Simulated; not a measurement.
# RaSe: single-point calculation

System: RaSe (P6₃/mmc, 4 atoms in the cell).
Method: DFT, PBEsol, plane waves, PAW.

The structure was built on a prototype by a generator; it need not be a known phase. The run did not end well. Figures and captions count atoms from 1; the log counts them from 0 in places.

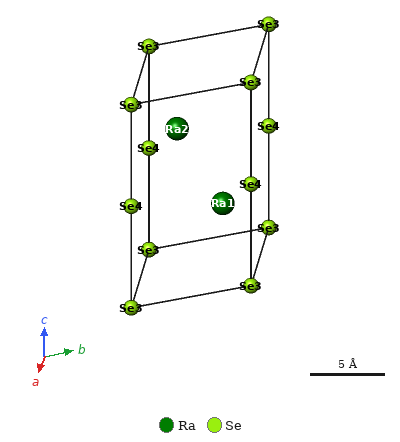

Figure 1. The structure as given in the input (ball-and-stick view of the cell of the calculation, seen at an oblique angle; atoms are numbered from 1 in the order of the input).

## Input file
```yaml
crystal:
  lattice:
    - [8.73506672, 0.0, 0.0]
    - [-4.36753336, 7.56478968, 0.0]
    - [0.0, 0.0, 15.40938157]
  atoms:
    - { symbol: Ra, position: [0.3333333333333, 0.6666666666667, 0.25] }
    - { symbol: Ra, position: [0.6666666666667, 0.3333333333333, 0.75] }
    - { symbol: Se, position: [0.0, 0.0, 0.0] }
    - { symbol: Se, position: [0.0, 0.0, 0.5] }
basis:
  ecutwfc: 600
  ecutrho_ratio: 5
kpoints:
  mp_grid: { grid: [6, 6, 4] }
hamiltonian:
  xc: pbesol
scf:
  occupations: { method: gaussian, width: 0.05 }
  max_iter: 60
output:
  forces: true
  stress: true
```

Run on 4 threads of Arm Neoverse V2, 24 GiB of memory available, shared host.

Run as:
```bash
dft run input.yaml --threads 4 --pin off --max-ram 4096MiB --backend cpu --events-out ev --progress --plain --runs-dir out
```

## The program's output
```
Engine: dft, aarch64-unknown-linux-gnu
Pseudopotentials: kind: paw
Pseudopotential: Ra, paw, valence charge 20, recommended cutoff 540 eV (normal), Ra.paw
Pseudopotential: Se, paw, valence charge 16, recommended cutoff 420 eV (normal), Se.paw
Functional definition: PBEsol
  exchange = pbesol_x
  correlation = pbesol_c
Crystal: 4 atoms, lattice volume = 1018.236 Å³
Basis set: ecut = 600 eV, 34027 PW (Γ), exchange–correlation on 160×160×288 points (8 copies of the dense FFT grid, shifted against one another)
Bands: 41, of which v1, the nominal top of the filled ones, is band 36 counted from 1 (35 counted from 0)
Symmetry: 24 space group operations
Space group: P63/mmc (ITA 194), of the structure as read, at distance tolerance 1.0e-4 Å
k-points: 21 of 144
Non-local potential: Ra, projectors of the file, l = 0: 3, l = 1: 3, l = 2: 3, l = 3: 3
Non-local potential: Se, projectors of the file, l = 0: 2, l = 1: 2, l = 2: 3, l = 3: 1
PAW form: soft (Blöchl's): semilocal exchange-correlation on the pseudo side does not see the compensation charge
PAW frozen core: Ra, regenerated for the run's functional, and the local potential with it (the file was generated under x = pbe(κ = 0.804, μ = 0.2195149727645171), c = pbe(β = 0.06672455060314922))
PAW frozen core: Se, regenerated for the run's functional, and the local potential with it (the file was generated under x = pbe(κ = 0.804, μ = 0.2195149727645171), c = pbe(β = 0.06672455060314922))
PAW one-centre angular grid: Ra, 590 points (default); XC on 64 Gauss nodes
PAW one-centre angular grid: Se, 590 points (default); XC on 64 Gauss nodes
Initial density: superposition of atomic densities (chi_scale 0.1, normalization cell), built separately for each of the 4 bonded fragments (scf.initial_density.interfragment_charge_transfer: auto; true builds it for the cell as a whole; a typed value also counts as a typed key of the start: scf.initial_density.chi_scale says what that changes, if anything)
Initial wavefunctions: pseudopotential atomic-orbital guess
Functional: x = pbesol(κ = 0.804, μ = 0.12345679012345678), c = pbesol(β = 0.046)
SCF iter   1: F=—  HF=-41221.570842 eV  |F-HF|=—  |Δ(HF+E_count)|=         —  Δρ=2.29e-2  dr2=3.20e1  ethr=3.10e-3  ⟨swp⟩=12.6  Hψ=4159  notcnv=0
preconditioner: auto → Resta (q_TF=auto, 1.754 Å⁻¹)  ε∞=1.9  [insulator: Δε(μ)=3.030 eV  Ē_g=4.340 eV  σ=0.050 eV  W_gap=1.00  n_scr=98 (ndim 8)  ℏωp=4.0 eV  f_vac=0.574  D(μ)=0.00/eV (n_scr^D=0)  ε∞_Penn≈1.9]
SCF iter   2: F=—  HF=-41214.621366 eV  |F-HF|=—  |Δ(HF+E_count)|=    6.95e0  Δρ=2.40e-2  dr2=2.17e1  ethr=3.10e-3  ⟨swp⟩=6.9  Hψ=2189  notcnv=0  defer=29
preconditioner: auto → LDOS  [metal: Δε(μ)=0.001 eV  Ē_g=0.763 eV  σ=0.050 eV  W_gap=0.01  n_scr=98 (ndim 8)  ℏωp=4.0 eV  f_vac=0.626  D(μ)=73.69/eV (n_scr^D=784)  β→1.0]
SCF iter   3: F=—  HF=-41213.406382 eV  |F-HF|=—  |Δ(HF+E_count)|=    1.21e0  Δρ=1.30e-2  dr2=1.37e1  ethr=3.10e-3  ⟨swp⟩=5.9  Hψ=2032  notcnv=0  defer=4
SCF iter   4: F=—  HF=-41211.784544 eV  |F-HF|=—  |Δ(HF+E_count)|=    1.62e0  Δρ=4.65e-3  dr2=4.17e-1  ethr=3.10e-3  ⟨swp⟩=3.1  Hψ=1249  notcnv=0  defer=21
SCF iter   5: F=—  HF=-41211.822709 eV  |F-HF|=—  |Δ(HF+E_count)|=   3.82e-2  Δρ=6.02e-3  dr2=2.70e0  ethr=5.80e-4  ⟨swp⟩=4.0  Hψ=1168  notcnv=0  defer=26  recentre
SCF iter   6: F=—  HF=-41212.250007 eV  |F-HF|=—  |Δ(HF+E_count)|=   4.27e-1  Δρ=1.06e-2  dr2=5.95e0  ethr=5.80e-4  ⟨swp⟩=4.1  Hψ=1280  notcnv=0  defer=17
SCF iter   7: F=—  HF=-41211.901757 eV  |F-HF|=—  |Δ(HF+E_count)|=   3.48e-1  Δρ=7.00e-3  dr2=3.03e0  ethr=5.80e-4  ⟨swp⟩=4.4  Hψ=1263  notcnv=0  defer=5
SCF iter   8: F=—  HF=-41211.818677 eV  |F-HF|=—  |Δ(HF+E_count)|=   8.31e-2  Δρ=6.01e-3  dr2=2.46e0  ethr=5.80e-4  ⟨swp⟩=3.0  Hψ=1200  notcnv=0
SCF iter   9: F=—  HF=-41211.782406 eV  |F-HF|=—  |Δ(HF+E_count)|=   3.63e-2  Δρ=4.81e-3  dr2=1.60e0  ethr=5.80e-4  ⟨swp⟩=1.0  Hψ=981  notcnv=0
```

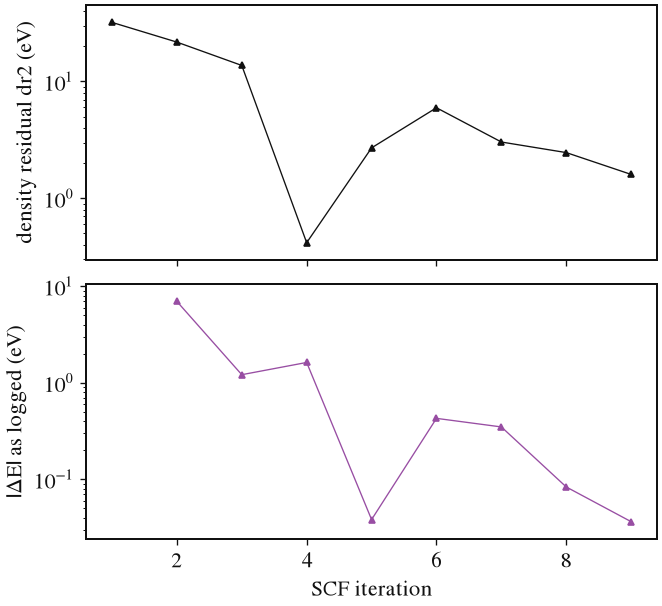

Figure 2. Convergence of the self-consistent field: density residual dr2 and size of the energy change against the SCF iteration. The run ended after 9 iterations.

## Outcome

- outcome: stopped at the time limit
- space group (tolerance 0.01 Å): P6₃/mmc (194)
- wall time: 25 s (CPU time 91 s)
- peak memory: 3.3 GiB

A setting was made wrong on purpose: a lattice typed in bohr (`crystal.lattice`). Numbers in bohr are read as ångström, so the cell is 1.89 times too large and the atoms hardly bond. The run was cut off by its time limit, so the output is incomplete. Notes on the run: Warning: RAYON_NUM_THREADS=4 ignored (pool sized by the plan → 4); use --threads N.
